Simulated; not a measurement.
# A bimetallic surface: Pt on Al(100), under the top layer, both faces, part 3 of 4

How do strain and neighbours shift the levels in Pt on Al(100), under the top layer, both faces? Spin–orbit coupling is left out of the bands throughout.

DFT, PBEsol, plane-wave PAW, default files, scalar-relativistic.

So far, work function, upper face (eV): step 2 (the clean face) 4.33; step 3 (relaxing the atoms) 4.80.

### Step 4. Bands by layer (continued)

Peaks of A(k,E) at the labelled points: for each region the eleven nearest the zero at most, each over 6 % of that point's highest, less those above the energy where the solved bands run out; weight and spread sum the levels within three half widths or 0.3 eV, so near peaks share levels. Peaks of the spectral function, the first 40 of 92 rows:

```csv
point,weight on,E (eV),A (1/eV),weight near the peak,rms spread of levels (eV)
M,total,-5.32,8.041,2,0
M,total,-4.7,4.145,1,0
M,total,-3.04,4.016,1,0
M,total,-1.86,7.989,2,0
M,total,-0.76,8.068,2,0.006
M,total,-0.06,8.102,2,0
M,total,1.24,4.145,1,0
M,total,2,5.377,2,0.063
M,total,2.1,5.375,2,0.063
M,total,3.04,12.57,4,0.047
M,total,3.34,5.009,3,0.132
M,top,-6.36,2.087,0.513,0
M,top,-5.32,2.946,0.736,0
M,top,-4.7,1.031,0.244,0
M,top,-3.04,1.469,0.366,0
M,top,-1.86,2.682,0.67,0
M,top,-0.76,3.68,0.916,0.006
M,top,-0.06,3.106,0.765,0
M,top,1.24,1.353,0.324,0
M,top,1.98,2.256,0.733,0.06
M,top,3.04,5.363,1.738,0.047
M,top,3.34,1.678,1.142,0.124
M,middle,-6.36,3.893,0.971,0
M,middle,-5.32,2.138,0.525,0
M,middle,-4.7,2.082,0.513,0
M,middle,-3.04,1.076,0.267,0
M,middle,-1.86,2.622,0.66,0
M,middle,-0.76,0.699,0.165,0.006
M,middle,-0.06,1.884,0.468,0
M,middle,1.24,1.438,0.353,0
M,middle,2.1,2.014,0.534,0.037
M,middle,3.06,1.868,0.899,0.155
M,middle,3.34,1.651,0.716,0.139
Γ,total,-6.7,4.236,1,0
Γ,total,-6.2,8.826,3,0.077
Γ,total,-6.06,5.737,3,0.077
Γ,total,-3.48,8.303,2,0
Γ,total,-3.08,8.326,2,0
Γ,total,-2.42,4.534,1,0
Γ,total,-2.06,7.843,2,0.02
```

The DOS has structure finer than the step of the table below, so its rows give means over 1 eV, whole bins alone (the curve runs from -13.4 to 3.48 eV). Peaks (eV: height): total -7.5: 15.7, -5.6: 23.8, -4.3: 20.5, -3.3: 31.6; Pt 5d -7.5: 7.02, -5.6: 18.1, -4.3: 16.1, -3.3: 27.0; Al 3p 0.1: 6.66, 0.6: 5.64, 1.1: 5.46, 3.2: 6.07; Al 3s -7.6: 4.38, -5.8: 2.19, -0.3: 2.63, 3.1: 3.31; Pt 6s -9.7: 1.09, -7.5: 0.990, 2.4: 1.03, 3.2: 2.36.

* holds the states left over by the projection beside any projected weight of its own. Table of DOS by E, zero at the Fermi level; means over each step; values in states/eV/cell:

```csv
E (eV),total,Pt 5d,Al 3p,Al 3s,Pt 6s,Pt 6p*
-12,0.130,1.4e-4,0.0126,0.0483,0.0683,4.4e-4
-11,1.21,0.0104,0.258,0.398,0.537,0.00782
-10,2.15,0.0850,0.718,0.597,0.728,0.0200
-9,2.94,0.280,1.12,0.728,0.781,0.0354
-8,7.12,2.21,1.80,2.28,0.745,0.0860
-7,10.2,5.39,2.24,1.87,0.623,0.0836
-6,16.7,12.0,2.32,1.70,0.474,0.169
-5,17.0,13.5,2.47,0.311,0.429,0.230
-4,17.5,13.9,2.68,0.289,0.333,0.269
-3,21.1,17.4,2.41,0.692,0.277,0.330
-2,7.84,3.98,2.60,0.771,0.249,0.240
-1,5.84,1.62,2.83,0.838,0.326,0.230
0,12.1,3.65,5.50,1.94,0.608,0.393
1,7.76,1.34,4.38,1.33,0.217,0.482
2,5.59,0.568,2.72,1.04,0.691,0.577
```

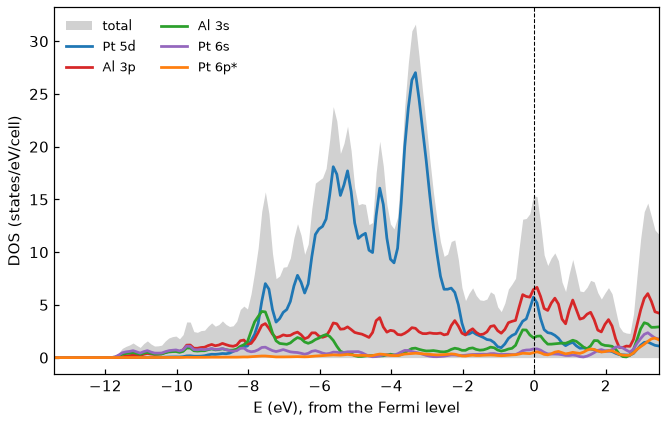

DOS, plotted against E.

This run's widths, added to any smearing of the DOS itself: Gaussian 0.3 eV, Lorentzian 0.1 eV plus 0.05 an eV of depth. The intensity by binding energy, zero at the Fermi level; values in % of the maximum within 13 eV:

```csv
binding energy (eV),21.2 eV,40.8 eV,150 eV,1486.7 eV,9251.7 eV
-1,0.815,0.862,1.58,0.832,0.836
0,12.8,14.7,43.5,13.4,13.5
1,9.18,10.9,36.0,9.62,9.75
2,21.6,22.9,43.0,21.9,21.9
3,79.8,80.0,83.3,79.8,79.6
4,59.7,60.1,65.7,59.7,59.7
5,62.7,62.9,67.1,62.7,63.0
6,54.2,54.9,69.8,55.0,55.0
7,25.6,26.9,50.0,26.7,27.0
8,11.5,12.5,33.4,12.8,13.4
9,3.44,3.88,14.4,4.22,5.20
10,1.60,1.86,8.84,2.23,3.16
11,0.801,0.929,4.54,1.27,1.95
12,-,0.508,1.59,0.599,0.788
13,-,0.343,0.755,0.364,0.412
```

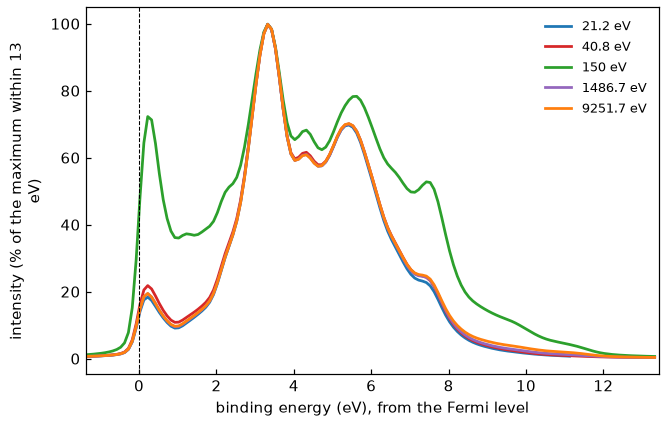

Intensity against binding energy.

Maxima picked by a test of local sharpness, so broad peaks and shoulders can be missing; peaks within 0.45 eV of a curve's cut are left out. Valence peaks, by row:

```csv
photon energy (eV),binding energy (eV),height (% of the maximum within 13 eV),main shell,its share (%)
21.2,5.4,69.8,Pt 5d,98.98
21.2,4.3,61.22,Pt 5d,99.06
21.2,3.35,100,Pt 5d,99.3
21.2,0.2,18.47,Pt 5d,91.61
40.8,5.4,70.11,Pt 5d,97.33
40.8,4.3,61.71,Pt 5d,97.06
40.8,3.35,100,Pt 5d,98.09
40.8,0.2,21.84,Pt 5d,76.53
150,7.45,52.93,Al 3s,43.03
150,5.6,78.46,Pt 5d,66.52
150,4.3,68.34,Pt 5d,69.01
150,3.35,100,Pt 5d,77.24
150,1.25,37.3,Al 3p,52.46
150,0.25,73.06,Al 3p,50.1
1487,5.4,70.11,Pt 5d,98.03
1487,4.3,61.07,Pt 5d,98.77
1487,3.35,100,Pt 5d,98.79
1487,0.2,19.5,Pt 5d,86.29
9252,5.4,70.22,Pt 5d,97.38
9252,4.3,60.97,Pt 5d,98.45
9252,3.35,100,Pt 5d,98.29
9252,0.2,19.54,Pt 5d,85.7
```

The planar mean, electrostatic potential oscillates, so the rows of the table below give means over windows of 2 Å about each position, cut where the curve ends. Its maxima inside the range that stand out by 2 % of the span (Å: eV): 8.4: -4.43, 10.3: -6.03, 11.8: -6.03, 13.7: -4.43. Its minima: 7.7: -6.14, 9.4: -20.0, 11.0: -6.65, 12.7: -20.0, 14.4: -6.14.

From the Fermi level. Planar mean, electrostatic potential against z; means over each step:

```csv
z (Å),"planar mean, electrostatic potential (eV)"
0,4.78
2,4.78
4,4.76
6,2.38
8,-6.74
10,-11.9
12,-11.5
14,-7.23
16,2.01
18,4.75
20,4.78
```

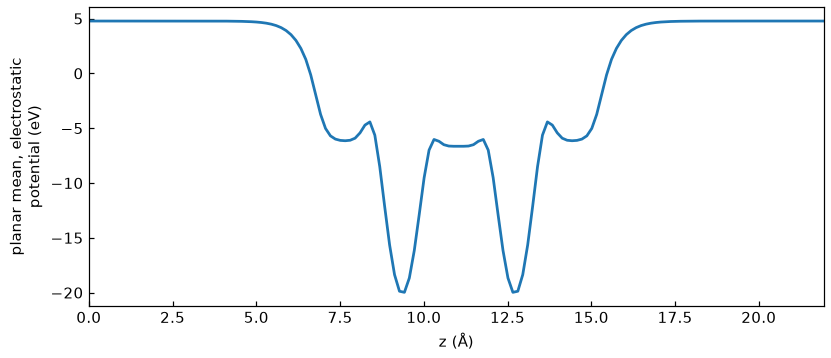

Planar mean, electrostatic potential against z.

The intensity has structure finer than the step of the table below, so its rows give means over 1 eV, whole bins alone (the curve runs from -13.4 to 1.38 eV). Peaks (eV: height): Al K-beta -0.4: 99.7; Al K-beta, E along x -4.1: 84.0, -0.3: 69.9; Al K-beta, E along y -4.1: 84.0, -0.3: 69.9; Al K-beta, E along z -5.7: 64.8, -0.4: 157; Al L2,3 -7.6: 99.7, -0.3: 71.1.

Shapes are the site's partial DOS without matrix elements, which overweights lines from ligand s bands. Intensity against emission energy less the core level's binding energy, zero at the Fermi level; means over each step; values in % of the unpolarised maximum:

```csv
emission energy less the core level's binding energy (eV),Al K-beta,"Al K-beta, E along x","Al K-beta, E along y","Al K-beta, E along z","Al L2,3",Pt L-beta5
-12,4.04,4.17,4.17,3.77,4.72,16.8
-11,9.96,10.6,10.6,8.67,13.9,22.0
-10,20.2,20.9,20.9,19.0,21.9,29.5
-9,31.7,34.1,34.1,27.0,31.0,40.1
-8,47.1,54.7,54.7,31.8,72.8,54.2
-7,58.5,63.8,63.8,48.0,72.3,70.8
-6,64.0,65.3,65.3,61.4,58.5,86.5
-5,70.0,76.5,76.5,56.9,20.0,97.1
-4,71.1,83.2,83.2,46.9,14.4,99.1
-3,68.9,79.9,79.9,46.8,25.7,91.1
-2,71.8,68.3,68.3,78.6,29.5,75.5
-1,81.6,58.5,58.5,127,36.1,58.2
0,67.0,47.9,47.9,100,39.2,43.3
```

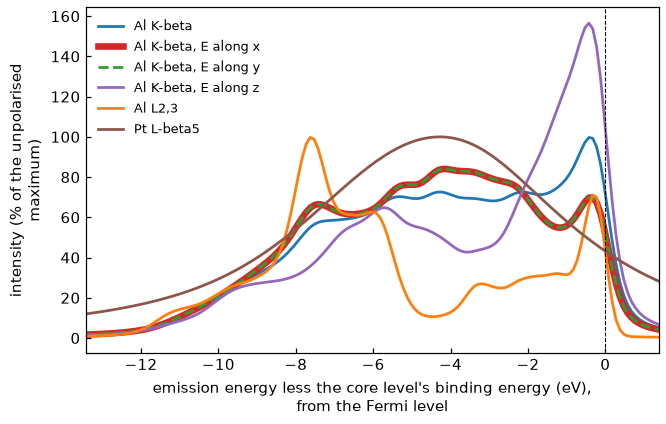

Intensity, plotted against emission energy less the core level's binding energy.

Window up to 3.5 eV. Shell moments, by row:

```csv
element,shell,occupied states an atom,centre of occupied part (eV),rms width of occupied part (eV),centre up to the window's top (eV),rms width up to the window's top (eV)
Al,3s,0.9682,-5.691,3.133,-3.265,4.446
Al,3p,2.02,-4.249,2.898,-2.116,3.717
Pt,6s,0.7364,-6.684,3.251,-3.715,5.066
Pt,6p*,0.2366,-3.626,2.386,-0.3422,3.401
Pt,5d,9.047,-4.385,1.716,-4.048,2.154
```

The broadened DOS, unweighted empty DOS by E, zero at the Fermi level; read off at these points:

```csv
E (eV),"broadened DOS, unweighted empty DOS (states/eV/cell)"
-0.93,1.3e-4
-0.62,0.0274
-0.33,0.946
-0.03,5.95
0.28,9.78
0.57,9.01
0.88,7.93
1.07,7.63
1.38,6.98
1.68,6.58
1.98,5.95
2.27,4.48
2.58,3.83
2.88,7.93
```

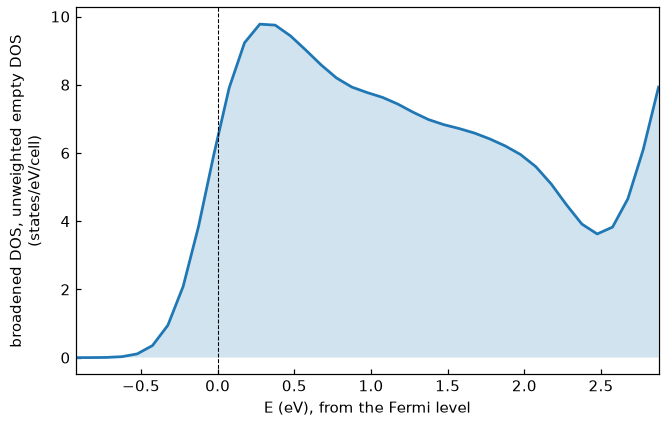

Broadened DOS, unweighted empty DOS, plotted against E.

The spectra weight each projected shell by its atomic cross section (Dirac–Hartree–Slater) and angular factor, for unpolarised light with the analyser at 54.7° from the beam. Broadening, on top of any smearing of the DOS itself: a Gaussian of 0.3 eV and a Lorentzian of 0.1 eV plus 0.05 times the binding energy (full widths), Fermi edge at 77 K. Each atom is damped by exp[−depth/(λ cos θ)], θ = 75° from the normal, λ from the universal curve. Curves are cut 10 eV under the photon energy, above any shell that the free atom's threshold puts out of reach, or at the lower edge of the window: 11.2 eV at 21.2 eV, 13.4 eV at 40.8 eV, 13.4 eV at 150 eV, 13.4 eV at 1486.7 eV and 13.4 eV at 9251.7 eV. A star in tables and legends marks shells that hold the states left over by the projection (1.3 % of the filled ones), a stand-in for orbitals that the files don't project on. Dipole terms alone, which is rough above 3 keV; no background, satellites or final-state effects.

Share of each shell in the spectrum's area (%), by photon energy:

```csv
shell,21.2 eV,40.8 eV,150 eV,1486.7 eV,9251.7 eV
Al 3s,1.0,2.6,21.4,2.9,2.1
Al 3p,0.9,3.4,27.3,0.7,0.1
Pt 6s,0.1,0.0,1.1,0.9,3.6
Pt 5d,97.8,93.9,50.2,95.4,93.9
```

Regions along c: top from 12.3 to 18.5 Å, middle from 9.8 to 12.3 Å.

States with weight above 0.08 nearest the zero at M of the zone, within the window kept, -7.9 to 3.8 eV (levels that the program groups as degenerate share a row):

```csv
E (eV),"weight, total","weight, top","weight, middle"
-3.03,1.00,0.37,0.27
-1.85,2.00,0.67,0.66
-0.76,1.00,0.46,0.08
-0.75,1.00,0.46,0.08
-0.06,2.00,0.77,0.47
1.24,1.00,0.32,0.35
1.98,1.00,0.47,0.05
2.10,1.00,0.26,0.48
2.96,1.00,0.47,0.06
3.00,1.00,0.44,0.13
```

States with weight above 0.08 nearest the zero at Γ of the zone, within the window kept, -7.9 to 3.8 eV (levels that the program groups as degenerate share a row):

```csv
E (eV),"weight, total","weight, top","weight, middle"
-6.21,1.00,0.43,0.15
-6.21,1.00,0.36,0.27
-6.05,1.00,0.44,0.12
-3.48,2.00,0.66,0.69
-3.07,2.00,0.71,0.58
-2.43,1.00,0.34,0.32
-2.08,1.00,0.45,0.10
-2.04,1.00,0.45,0.09
-1.47,1.00,0.45,0.09
-0.13,1.00,0.33,0.33
```

States with weight above 0.08 nearest the zero at X of the zone, within the window kept, -7.9 to 3.8 eV (levels that the program groups as degenerate share a row):

```csv
E (eV),"weight, total","weight, top","weight, middle"
-3.70,1.00,0.44,0.12
-3.36,1.00,0.37,0.26
-3.08,1.00,0.34,0.33
-2.73,1.00,0.36,0.28
-0.71,1.00,0.41,0.18
-0.47,1.00,0.47,0.07
-0.29,1.00,0.47,0.06
-0.04,1.00,0.41,0.17
1.76,1.00,0.35,0.30
3.52,1.00,0.46,0.07
```

The largest force component on a free atom is 0.019 eV/Å, so the atoms are at rest for these settings too. At the Fermi level the DOS is 15.45 states/eV a cell, and on the broadened curves Al 3p holds 42 % of the total there.

### Step 5. Core holes

XPS shifts tell sites apart. Each chosen atom gets a core hole in a self-consistent pass of its own.

input.yaml reads:

```yaml
crystal:
  lattice:
    - [5.713422792, 0.0, 0.0]
    - [0.0, 5.713422792, 0.0]
    - [0.0, 0.0, 22.08]
  atoms:
    - { symbol: Al, position: [0.0, 0.0, 0.6585953394] }
    - { symbol: Al, position: [0.5, 0.0, 0.6585953394] }
    - { symbol: Al_h, position: [0.0, 0.5, 0.6585953394] }
    - { symbol: Al_h, position: [0.5, 0.5, 0.6585953394] }
    - { symbol: Pt_h, position: [0.25, 0.25, 0.5764134223] }
    - { symbol: Pt, position: [0.75, 0.25, 0.5764134223] }
    - { symbol: Pt, position: [0.25, 0.75, 0.5764134223] }
    - { symbol: Pt, position: [0.75, 0.75, 0.5764134223] }
    - { symbol: Al_h, position: [0.0, 0.0, 0.5] }
    - { symbol: Al, position: [0.5, 0.0, 0.5] }
    - { symbol: Al, position: [0.0, 0.5, 0.5] }
    - { symbol: Al, position: [0.5, 0.5, 0.5] }
    - { symbol: Pt, position: [0.25, 0.25, 0.4235865777] }
    - { symbol: Pt, position: [0.75, 0.25, 0.4235865777] }
    - { symbol: Pt, position: [0.25, 0.75, 0.4235865777] }
    - { symbol: Pt, position: [0.75, 0.75, 0.4235865777] }
    - { symbol: Al, position: [0.0, 0.0, 0.3414046606] }
    - { symbol: Al, position: [0.5, 0.0, 0.3414046606] }
    - { symbol: Al, position: [0.0, 0.5, 0.3414046606] }
    - { symbol: Al, position: [0.5, 0.5, 0.3414046606] }
kpoints:
  mp_grid: { grid: [8, 8, 1] }
scf:
  occupations: { method: fermi_dirac, width: 0.05 }
  n_extra_bands: 16
hamiltonian:
  xc: pbesol
  pseudopotentials: { kind: paw }
output:
  forces: true
  write_potential: true
  volumetric_format: []
  core_levels:
    shells: { Al_h: "2p", Pt_h: "4f" }
    counted_from: fermi_level
    add_spin: always
```

Command:

```console
$ dft run input.yaml --threads 4 --pin off --max-ram 14336MiB --backend cpu --events-out ev --progress --plain --runs-dir out
```

Numbers of over 12 decimals in the logs are rounded to 6 here.

What it wrote:

```text
[...]
Crystal: 20 atoms, lattice volume = 720.762 Å³
Basis set: ecut = 420 eV, 14181 PW (Γ), exchange–correlation on 80×80×300 points (8 copies of the dense FFT grid, shifted against one another)
Bands: 106, of which v1, the nominal top of the filled ones, is band 90 counted from 1 (89 counted from 0)
Symmetry: 1 space group operations
[...]
k-points: 34 of 64 (time reversal used)
[...]
SCF iter   1: F=—  HF=-105373.175631 eV  |F-HF|=—  |Δ(HF+E_count)|=         —  Δρ=4.55e-3  dr2=1.37e0  ethr=1.77e-3  ⟨swp⟩=10.1  Hψ=18029  notcnv=0  defer=37
[...]
SCF iter   7: F=-105373.102967 eV  HF=-105373.102967 eV  |F-HF|=3.79e-8  |Δ(HF+E_count)|=   1.79e-7  Δρ=2.50e-6  dr2=9.48e-8  ethr=5.56e-11  ⟨swp⟩=24.0  Hψ=36412  notcnv=0
SCF 1 converged in 7 iterations: F = -105373.102967 eV  dr2 = 9.48e-8
[...]
── core hole 1/4: 2p of Al_h 2 ──
── 2p of Al_h 2: 72.831 eV over the cell without the hole, in 14 iterations ──
── core hole 2/4: 2p of Al_h 3 ──
── 2p of Al_h 3: 72.831 eV over the cell without the hole, in 14 iterations ──
── core hole 3/4: 4f of Pt_h 4 ──
── 4f of Pt_h 4: 73.020 eV over the cell without the hole, in 12 iterations ──
── core hole 4/4: 2p of Al_h 8 ──
── 2p of Al_h 8: 73.542 eV over the cell without the hole, in 11 iterations ──
SCF converged after 7 iterations
Free energy (F): -105373.102967 eV
[...]
Internal energy: -105372.971029 eV  (E = F + TS)
E sigma→0 (E₀):  -105373.036998 eV
Entropy (-TS):   -0.131938 eV (-6.597 meV/atom)
Fermi energy:    3.553656 eV
[...]
--- Forces (eV/Å), atoms counted from 1 ---
  atom   1  Al      -0.00000037    -0.00000009    -0.01897944
  atom   2  Al       0.00000038    -0.00000031    -0.01898050
  atom   3  Al_h     0.00000010     0.00000011    -0.01897970
  atom   4  Al_h    -0.00000010     0.00000031    -0.01898078
  atom   5  Pt_h     0.00000046     0.00000027     0.00005198
  atom   6  Pt      -0.00000045    -0.00000009     0.00005211
  atom   7  Pt       0.00000061    -0.00000028     0.00005208
  atom   8  Pt      -0.00000063     0.00000010     0.00005216
  atom   9  Al_h    -0.00000038     0.00000071    -0.00000195
  atom  10  Al       0.00000039     0.00000007    -0.00000014
  atom  11  Al       0.00000094    -0.00000067    -0.00000060
  atom  12  Al      -0.00000095    -0.00000003     0.00000123
  atom  13  Pt      -0.00000023    -0.00000009    -0.00005190
  atom  14  Pt       0.00000025    -0.00000050    -0.00005189
  atom  15  Pt      -0.00000001     0.00000011    -0.00005191
  atom  16  Pt       0.00000002     0.00000047    -0.00005201
  atom  17  Al      -0.00000082    -0.00000001     0.01898065
  atom  18  Al       0.00000083    -0.00000020     0.01898074
  atom  19  Al      -0.00000022     0.00000001     0.01897984
  atom  20  Al       0.00000023     0.00000020     0.01897994
  max |Σ_I F_I| component: 9.33e-8 eV/Å
--- Band table (eV; the first three rows and the last of 34) ---
  k-point 0: bands = [... 86 lower, 2.8453, 3.0889, 3.0889, 3.2643, 3.2643, 3.4263, 3.4893, 3.4893, ... 12 higher]
  k-point 1: bands = [... 86 lower, 2.9898, 3.1186, 3.1681, 3.1707, 3.2628, 3.3757, 3.5195, 3.5976, ... 12 higher]
  k-point 2: bands = [... 86 lower, 3.0357, 3.2268, 3.2522, 3.3857, 3.5304, 3.6131, 3.6557, 3.6959, ... 12 higher]
  k-point 33: bands = [... 86 lower, 2.3380, 2.3380, 4.5160, 4.5160, 4.5160, 4.5160, 5.5827, 5.5827, ... 12 higher]
--- Core levels from the Fermi level (as output.core_levels.counted_from types it; a hole's nearest image at 5.7 Å) ---
  the holes have spin, as output.core_levels.add_spin types it
  atom         alike  shell      binding/eV   shift/eV difference/eV images/eV   SCF
  Al_h 2           1     2p          72.831     +0.000        72.831         –    14
  Al_h 3           1     2p          72.831     -0.000        72.831         –    14
  Pt_h 4           1     4f          73.020     +0.000        73.020         –    12
  Al_h 8           1     2p          73.542     +0.712        73.542         –    11
  the dataset of Al_h with a 2p hole: scattering error 0.001 eV (0.004 eV in the local channel); free atom: scalar-relativistic, large and small components
  the two lines of Al_h's 2p: 2p1/2 +0.276 eV and 2p3/2 -0.138 eV off its levels, 1 : 2 in strength
  the dataset of Pt_h with a 4f hole: scattering error 0.004 eV; free atom: scalar-relativistic, large and small components
  the two lines of Pt_h's 4f: 4f5/2 +1.890 eV and 4f7/2 -1.418 eV off its levels, 3 : 4 in strength
```

Elapsed: 16 min, on 4 threads of Arm Neoverse V2, shared host; peak memory 4.2 GiB; 64 min of CPU time.

Numbers from this step:

| Item | Value |
| --- | --- |
| symmetry operations | 1 |

Levels are total-energy differences with one electron taken from the core. The electron goes to the Fermi level, so the difference is a binding energy from E_F. The hole's nearest image is 5.7 Å away.

```csv
atom,region,shell,level (eV),shift (eV),j lines (eV),doubts
Al3,layer 1,2p,72.83,-0.71,73.11 / 72.69,-
Al4,layer 1,2p,72.83,-0.71,73.11 / 72.69,-
Pt5,layer 2,4f,73.02,-,74.91 / 71.60,-
Al9,layer 3,2p,73.54,+0.00,73.82 / 73.40,-
```

Levels of p, d and f shells are means over their two j lines, weighted by degeneracy; the splitting comes from the atom's own solve. Shifts count from the last listed atom of each element.

The Al 2p lines of the listed atoms alone (other atoms of the cell aren't counted), as Gaussians 0.5 eV wide, no depth weighting. The intensity by Al 2p level; read off at these points:

```csv
Al 2p level (eV),intensity (%)
71.60,1.7e-4
71.80,0.0135
72.00,0.452
72.20,6.25
72.40,35.7
72.60,86.0
72.73,100.0
72.80,97.5
73.00,80.0
73.20,76.1
73.40,67.1
73.60,46.5
73.80,31.1
74.00,16.8
74.20,4.61
74.40,0.543
74.60,0.0265
74.80,5.3e-4
```

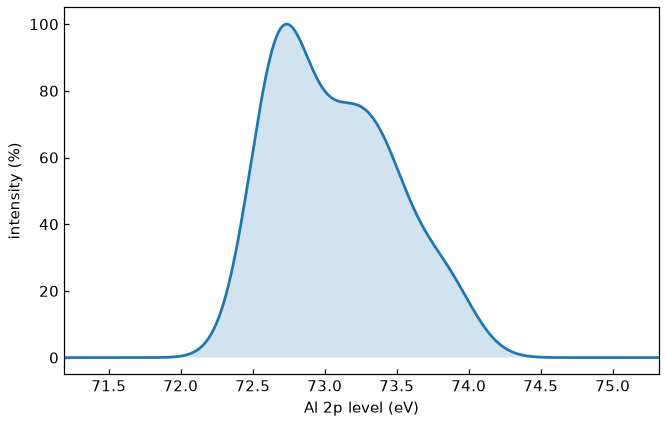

Intensity against Al 2p level.

[end of part 3 of 4]

[Logs are printed without paths, hosts, clocks, repeated set-up lines and the standing remarks that a program may print on its own settings, such as how far it seeks lower states.]

[Hosts, paths, dates, database ids (printed as entryN), source tags and the programs' standing remarks are cut or masked in the printed files.]

[Maps of the electrostatic potential energy from the program leave out the sawtooth potential of an applied field or a dipole correction, so their vacuum need not be flat; work functions include it.]
